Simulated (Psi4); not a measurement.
# AlSiH5O2 (SMILES O[SiH2][O][AlH2]) at MP2/cc-pVDZ

Aim: the vertical ionisation energy of AlSiH5O2 at MP2/cc-pVDZ, from 2 runs. 

The results are computed with Psi4 1.11.

## 1. Starting point

AlSiH5O2 has 9 atoms, charge 0, and is taken as a singlet. As SMILES, `O[SiH2][O][AlH2]`. Geometry: relaxed at PBE0-D4/def2-TZVP. This is one conformer, not always the lowest.

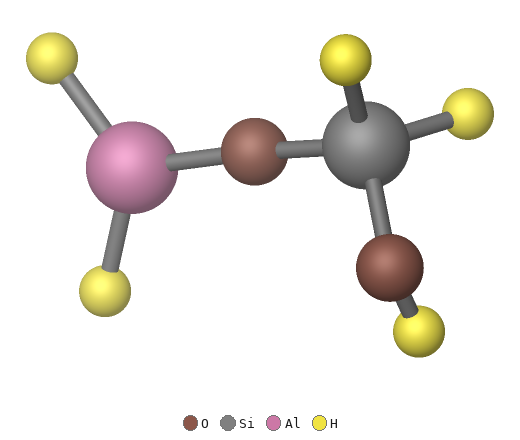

The structure, seen from a chosen angle (oxygen brown, silicon grey, aluminium pink, hydrogen yellow).

## 2. The energy at MP2/cc-pVDZ

File calc.inp:

```
memory 1600 mb

molecule {
  O     -1.50252124     3.45706497    -1.69735201
  Si     0.32692262     2.26143525     0.50436790
  O      0.47394331    -0.79160627     0.37359885
  Al     0.61548380    -3.93157520    -0.11451740
  H     -3.28963524     3.22349482    -1.53237891
  H      2.84611652     3.36900373     0.00944863
  H     -0.63740462     2.95723241     3.05039591
  H     -1.81319222    -5.28310733    -1.20337760
  H      3.14752783    -5.34905877     0.57712236
  units au
  symmetry c1
}

set globals {
  basis cc-pVDZ
  puream true
  e_convergence 1e-09
  d_convergence 1e-08
  scf_type pk
  num_frozen_docc 12
  mp2_type conv
}

e, wfn = energy('mp2', return_wfn=True)
```

Command:

```console
psi4 -i calc.inp -o calc.out -n 1
```

calc.out:

```text
[...]
  Running in c1 symmetry.
[...]
  Nuclear repulsion =  209.406387174272538
[...]
  Multiplicity = 1
[...]
  Nalpha       = 24
  Nbeta        = 24
[...]
    Number of basis functions: 89
[...]
   @RHF iter   1:  -683.46630609676504   -1.14024e+00   6.83750e-03 ADIIS/DIIS
[...]
   @RHF iter  11:  -683.61960773418423   -3.75167e-12   4.10539e-09 DIIS
[...]
    Orbital Energies [Eh]
    ---------------------
    Doubly Occupied:
       1A    -68.826010     2A    -58.496570     3A    -20.553560
       4A    -20.542206     5A     -6.166257     6A     -4.911041
       7A     -4.274464     8A     -4.273175     9A     -4.272186
      10A     -3.226548    11A     -3.225226    12A     -3.223038
      13A     -1.343061    14A     -1.305591    15A     -0.764724
      16A     -0.686131    17A     -0.597128    18A     -0.576189
      19A     -0.546376    20A     -0.520921    21A     -0.503270
      22A     -0.494852    23A     -0.442777    24A     -0.423987
[...]
  @RHF Final Energy:  -683.61960773418423
   => Energetics <=
    Nuclear Repulsion Energy =            209.4063871742725382
    One-Electron Energy =               -1365.6614130836637742
    Two-Electron Energy =                 472.6354181752068939
    Total Energy =                       -683.6196077341842283
[...]
 Multipole Moments:
 ------------------------------------------------------------------------------------
     Multipole            Electronic (a.u.)      Nuclear  (a.u.)        Total (a.u.)
 ------------------------------------------------------------------------------------
 L = 1.  Multiply by 2.5417464519 to convert [e a0] to [Debye]
 Dipole X            :         -0.0491475           -0.3836187           -0.4327662
 Dipole Y            :         -1.8512374            1.4530596           -0.3981778
 Dipole Z            :         -0.4995509            0.7073552            0.2078043
 Magnitude           :                                                    0.6237105
[...]
	SCS-MP2 Total Energy (a.u.)        :  -684.15160992809126
	SOS-MP2 Total Energy (a.u.)        :  -684.11018849289178
	SCSN-MP2 Total Energy (a.u.)       :  -683.83831291203796
[...]
	SOS-PI-MP2 Total Energy (a.u.)     :  -684.19195195267628
[...]
	MP2 Total Energy (a.u.)            :  -684.15268933870595
[...]
```

Run time: 12 s. Hardware: 1 thread of AMD EPYC 9R45 (Zen 5), shared host; peak memory 0.5 GiB.

## 3. The doublet cation

File alh5o2si.inp:

```
memory 1600 MB

molecule system {
  1 2
  O
  Si 1 r2
  O 2 r3 1 a3
  Al 3 r4 1 a4 2 d4
  H 1 r5 2 a5 3 d5
  H 2 r6 3 a6 1 d6
  H 2 r7 6 a7 1 d7
  H 4 r8 3 a8 7 d8
  H 4 r9 8 a9 3 d9

  r2 = 1.641641
  r3 = 1.618952
  a3 = 112.4956
  r4 = 1.683224
  a4 = 140.69568
  d4 = -174.00106
  r5 = 0.95773
  a5 = 117.8965
  d5 = 71.69515
  r6 = 1.479615
  a6 = 110.14721
  d6 = -116.33724
  r7 = 1.487009
  a7 = 111.8071
  d7 = -119.27454
  r8 = 1.579638
  a8 = 117.82141
  d8 = 85.06742
  r9 = 1.578587
  a9 = 124.05699
  d9 = 179.11941
  symmetry c1
  no_reorient
  no_com
}

set {
  basis cc-pVDZ
  reference uhf
  puream true
  e_convergence 1e-09
  d_convergence 1e-08
  scf_type pk
  num_frozen_docc 12
  mp2_type conv
  maxiter 100
}

E, wfn = energy('mp2', return_wfn=True)
```

Command:

```console
psi4 -n 1 alh5o2si.inp alh5o2si.out
```

alh5o2si.out:

```text
[...]
  Running in c1 symmetry.
[...]
  Nuclear repulsion =  209.406378543416594
[...]
  Multiplicity = 2
[...]
  Nalpha       = 24
  Nbeta        = 23
[...]
    Number of basis functions: 89
[...]
   @UHF iter   1:  -683.04470821707855   -7.18647e-01   6.84367e-03 ADIIS/DIIS
[...]
   @UHF iter  19:  -683.23185381009330   -2.61480e-12   4.37168e-09 DIIS
[...]
   @S^2 Observed:                8.367998127E-01
[...]
    Orbital Energies [Eh]
    ---------------------
    Alpha Occupied:
       1A    -68.969198     2A    -58.786101     3A    -20.758671
       4A    -20.683883     5A     -6.310732     6A     -5.197160
       7A     -4.419124     8A     -4.417309     9A     -4.416034
      10A     -3.515320    11A     -3.511408    12A     -3.509695
      13A     -1.524717    14A     -1.465362    15A     -0.949810
      16A     -0.883020    17A     -0.835148    18A     -0.831682
      19A     -0.756076    20A     -0.754846    21A     -0.713860
      22A     -0.656809    23A     -0.635127    24A     -0.581096
    Alpha Virtual:
      25A     -0.157131    26A     -0.096803    27A     -0.077446
[...]
  @UHF Final Energy:  -683.23185381009330
   => Energetics <=
    Nuclear Repulsion Energy =            209.4063785434165936
    One-Electron Energy =               -1356.1894336319983267
    Two-Electron Energy =                 463.5512012784883495
    Total Energy =                       -683.2318538100932983
  UHF NO Occupations:
  HONO-2 :   22  A 1.9978338
  HONO-1 :   23  A 1.9580486
[...]
 Multipole Moments:
 ------------------------------------------------------------------------------------
     Multipole            Electronic (a.u.)      Nuclear  (a.u.)        Total (a.u.)
 ------------------------------------------------------------------------------------
 L = 1.  Multiply by 2.5417464519 to convert [e a0] to [Debye]
 Dipole X            :          0.3219035           -0.6440086           -0.3221051
 Dipole Y            :         -5.5447339            1.5044496           -4.0402843
 Dipole Z            :          2.1341431           -0.2842234            1.8499196
 Magnitude           :                                                    4.4553173
[...]
	SCS-MP2 Total Energy (a.u.)        :  -683.74583691145949
	SOS-MP2 Total Energy (a.u.)        :  -683.70368335336786
	SCSN-MP2 Total Energy (a.u.)       :  -683.45442459681669
[...]
	SOS-PI-MP2 Total Energy (a.u.)     :  -683.78232161058031
[...]
	MP2 Total Energy (a.u.)            :  -683.75150577043007
[...]
```

Run time: 14 s. Hardware: 1 thread of AMD EPYC 9R45 (Zen 5), shared host; peak memory 0.47 GiB.

## 4. Outcome

At MP2/cc-pVDZ, 12 core orbitals frozen:

| quantity | value |
| --- | --- |
| singlet AlSiH5O2: total energy | -684.15269 Eh |
| singlet AlSiH5O2: HOMO energy (Hartree–Fock orbitals) | -11.54 eV |
| singlet AlSiH5O2: LUMO energy (Hartree–Fock orbitals) | 1.53 eV |
| singlet AlSiH5O2: HOMO–LUMO gap (Hartree–Fock orbitals) | 13.06 eV |
| singlet AlSiH5O2: correlation energy (12 core orbitals frozen) | -533.1 mEh |
| doublet cation: total energy | -683.75151 Eh |
| doublet cation: HOMO energy (Hartree–Fock orbitals) (highest over α and β) | -15.75 eV |
| doublet cation: LUMO energy (Hartree–Fock orbitals) (lowest over α and β) | -9.58 eV |
| doublet cation: correlation energy (12 core orbitals frozen) | -519.7 mEh |
| doublet cation: ⟨S²⟩ of the reference determinant | 0.837 |
| vertical ionisation energy (to the doublet cation) | 10.917 eV |

What this shows: The vertical ionisation energy comes to 10.92 eV (252 kcal/mol).
